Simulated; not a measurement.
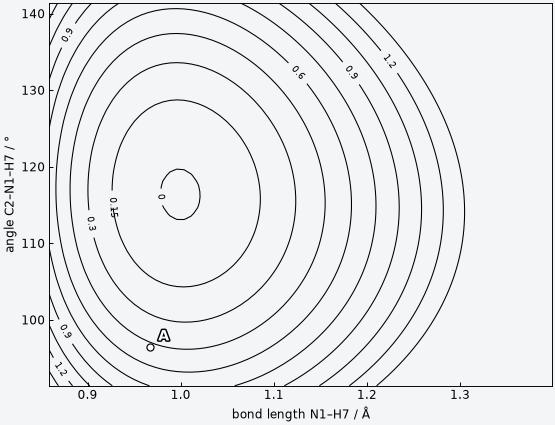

C₂H₂BrNSe, SMILES NC1=C(Br)[Se]1. First axis: bond length N1–H7. Second axis: angle C2–N1–H7. Nothing is relaxed (all other coordinates rigid). The scan uses an 11 × 11 grid. Energies are in eV, from the lowest grid point. All numbers below come from RHF/def2-SVP.

The picture shows contour lines labelled in eV (none above 1.35), the point A. Between grid points the surface is interpolated.

Is A at rest? If not, where is it pushed?

Answer. A, at bond length N1–H7 = 0.967 Å, angle C2–N1–H7 = 96.4°, is not a stationary point. The computed force is 2.2 eV for each Å towards larger values of bond length N1–H7 and 0.047 eV for each degree towards larger values of angle C2–N1–H7.

Run time: the run behind this (7 atoms in its input) took 8.3 min on one thread of Arm Neoverse V2. The host was shared, and the program was a development build.
